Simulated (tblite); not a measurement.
# IPEA1-xTB run of C3H4FO+ (SMILES CC(F)C#[O+])

What is the vertical ionisation energy of C3H4FO+ at IPEA1-xTB? The job is set up through a Python script.

Program for the calculation: tblite 0.8.0.

**1. The molecule**

C3H4FO+: 9 atoms, total charge +1, spin state singlet. As SMILES, `CC(F)C#[O+]`. The shape is that of a GFN2-xTB optimisation.

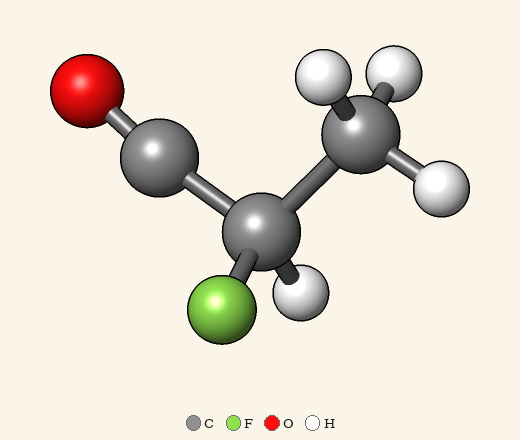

Viewed from a chosen angle; carbon grey, fluorine green, oxygen red, hydrogen white.

**2. Energy and gradient at IPEA1-xTB**

script.py

```python
import json
import numpy as np
from tblite.interface import Calculator

symbols = ["C", "C", "F", "C", "O", "H", "H", "H", "H"]
numbers = np.array([6, 6, 9, 6, 8, 1, 1, 1, 1])
positions = np.array([  # bohr
    [0.128067, -1.561443, -1.001007],
    [-0.432029, 0.341946, 1.145741],
    [0.834711, -0.239882, 3.293264],
    [0.306646, 2.743032, 0.177464],
    [0.898716, 4.513120, -0.785181],
    [-0.473546, -3.415264, -0.326110],
    [2.142194, -1.649580, -1.408356],
    [-0.923849, -1.113691, -2.707807],
    [-2.480908, 0.381781, 1.611993],
])

calculator = Calculator("IPEA1-xTB", numbers, positions, charge=1, uhf=0)
calculator.set("verbosity", 0)
calculator.set("accuracy", 0.1)
calculator.add("spin-polarization", 1.0)
result = calculator.singlepoint()

print(f"Energy: {result.get('energy'):.8f} Eh")
eps = np.atleast_2d(result.get("orbital-energies")) * 27.211386
occ = np.atleast_2d(result.get("orbital-occupations"))
filled = occ.sum(axis=0) if eps.shape[0] == 1 else occ[0]
homo = np.nonzero(filled > 0.5)[0].max()
print(f"HOMO {eps[0, homo]:.4f} eV")
if homo + 1 < eps.shape[1]:
    print(f"LUMO {eps[0, homo + 1]:.4f} eV, gap {eps[0, homo + 1] - eps[0, homo]:.4f} eV")
mu = result.get("dipole") * 2.541746
print(f"|mu|: {np.linalg.norm(mu):.4f} D, components " + " ".join(f"{c:.4f}" for c in mu))
q = result.get("charges")
g = result.get("gradient")
print("atom     charge      dE/dx        dE/dy        dE/dz   (Eh/bohr)")
for i, s in enumerate(symbols):
    print(f"{s:<2}{i + 1:<3} {q[i]:9.4f} {g[i, 0]:12.7f} {g[i, 1]:12.7f} {g[i, 2]:12.7f}")
print(f"gradient norm {np.linalg.norm(g):.6f} Eh/bohr")
out = {k: np.asarray(result.get(k)).tolist() for k in ("energy", "gradient", "charges", "dipole", "orbital-energies", "orbital-occupations")}
out.update(symbols=symbols, positions=(positions * 0.529177210903).tolist())
json.dump(out, open("results.json", "w"))
```

Run with:

```console
python script.py
```

What it wrote:

```text
Energy: -19.09601011 Eh
HOMO -18.9699 eV
LUMO -15.1386 eV, gap 3.8313 eV
|mu|: 4.2576 D, components -1.3186 3.8122 -1.3622
atom     charge      dE/dx        dE/dy        dE/dz   (Eh/bohr)
C 1     -0.0331   -0.0004423    0.0064097   -0.0061679
C 2      0.1654    0.0099508    0.0147715   -0.0018702
F 3     -0.1009    0.0005286   -0.0052078    0.0099933
C 4      0.3445   -0.0128118   -0.0323295    0.0115956
O 5      0.1281    0.0100172    0.0275344   -0.0148622
H 6      0.1078    0.0011536   -0.0003713   -0.0018933
H 7      0.1000   -0.0019994   -0.0036000   -0.0014730
H 8      0.1036    0.0024719   -0.0051485    0.0001295
H 9      0.1844   -0.0088686   -0.0020585    0.0045483
gradient norm 0.055775 Eh/bohr
```

Wall time 0.32 s (1 thread of Intel Xeon at 2.50GHz (Skylake/Cascade Lake), shared host).

**3. Doublet [C3H4FO]2+ at the same level**

xtb_job.py

```python
import json
import numpy as np
from tblite.interface import Calculator

symbols = ["C", "C", "F", "C", "O", "H", "H", "H", "H"]
numbers = np.array([6, 6, 9, 6, 8, 1, 1, 1, 1])
positions = np.array([
    [0.067770, -0.826280, -0.529710],
    [-0.228620, 0.180950, 0.606300],
    [0.441710, -0.126940, 1.742720],
    [0.162270, 1.451550, 0.093910],
    [0.475580, 2.388240, -0.415500],
    [-0.250590, -1.807280, -0.172570],
    [1.133600, -0.872920, -0.745270],
    [-0.488880, -0.589340, -1.432910],
    [-1.312840, 0.202030, 0.853030],
]) / 0.5291772

calculator = Calculator("IPEA1-xTB", numbers, positions, charge=2, uhf=1)
calculator.set("verbosity", 0)
calculator.set("accuracy", 0.1)
calculator.add("spin-polarization", 1.0)
wfn = calculator.singlepoint()

print(f"Total energy: {wfn.get('energy') * 627.5095:.8f} kcal/mol")
eps = np.atleast_2d(wfn.get("orbital-energies")) * 27.211386
occ = np.atleast_2d(wfn.get("orbital-occupations"))
filled = occ.sum(axis=0) if eps.shape[0] == 1 else occ[0]
homo = np.nonzero(filled > 0.5)[0].max()
print(f"HOMO {eps[0, homo]:.4f} eV")
if homo + 1 < eps.shape[1]:
    print(f"LUMO {eps[0, homo + 1]:.4f} eV, gap {eps[0, homo + 1] - eps[0, homo]:.4f} eV")
mu = wfn.get("dipole") * 2.541746
print(f"|mu|: {np.linalg.norm(mu):.4f} D, components " + " ".join(f"{c:.4f}" for c in mu))
q = wfn.get("charges")
g = wfn.get("gradient")
print("atom     charge      dE/dx        dE/dy        dE/dz   (Eh/bohr)")
for i, s in enumerate(symbols):
    print(f"{s:<2}{i + 1:<3} {q[i]:9.4f} {g[i, 0]:12.7f} {g[i, 1]:12.7f} {g[i, 2]:12.7f}")
print(f"gradient norm {np.linalg.norm(g):.6f} Eh/bohr")
out = {k: np.asarray(wfn.get(k)).tolist() for k in ("energy", "gradient", "charges", "dipole", "orbital-energies", "orbital-occupations")}
out.update(symbols=symbols, positions=(positions * 0.529177210903).tolist())
json.dump(out, open("results.json", "w"))
```

Run with:

```console
python xtb_job.py
```

What it wrote:

```text
Total energy: -11480.66094621 kcal/mol
HOMO -24.9900 eV
LUMO -20.1842 eV, gap 4.8057 eV
|mu|: 3.0240 D, components -0.8973 2.6790 -1.0779
atom     charge      dE/dx        dE/dy        dE/dz   (Eh/bohr)
C 1      0.0459    0.0481815   -0.0267507   -0.0205645
C 2      0.2096   -0.0453438    0.0354003    0.0005656
F 3      0.0496    0.0190576   -0.0108975    0.0231513
C 4      0.3716   -0.0141592   -0.0698320    0.0254904
O 5      0.2638    0.0143356    0.0446616   -0.0269912
H 6      0.2533   -0.0109794    0.0192801   -0.0003907
H 7      0.2893   -0.0181066    0.0092673   -0.0065567
H 8      0.1917    0.0024565   -0.0048242    0.0035840
H 9      0.3250    0.0045579    0.0036951    0.0017117
gradient norm 0.132180 Eh/bohr
```

Wall time 0.82 s (1 thread of Intel Xeon at 2.50GHz (Skylake/Cascade Lake), shared host).

**4. What came out**

At IPEA1-xTB:

| quantity | value |
| --- | --- |
| singlet C3H4FO+: total energy | -19.09601 Eh |
| singlet C3H4FO+: HOMO energy | -18.97 eV |
| singlet C3H4FO+: LUMO energy | -15.14 eV |
| singlet C3H4FO+: HOMO–LUMO gap | 3.83 eV |
| singlet C3H4FO+: largest force on an atom | 1.885 eV/Å |
| doublet [C3H4FO]2+: total energy | -18.29560 Eh |
| doublet [C3H4FO]2+: HOMO energy (α spin) | -24.99 eV |
| doublet [C3H4FO]2+: LUMO energy (α spin) | -20.18 eV |
| doublet [C3H4FO]2+: largest force on an atom | 3.891 eV/Å |
| vertical ionisation energy (to the doublet dication) | 21.780 eV |

What this shows: The vertical ionisation energy comes to 21.78 eV (502 kcal/mol). The largest force (singlet C3H4FO+) is 1.89 eV/Å: the shape isn't a stationary point for this species at this level. xTB total energies overstate such differences by several eV unless an empirical shift is taken off; none is applied here. Mulliken charges (doublet [C3H4FO]2+) run from +0.05 on C1 to +0.37 on C4.
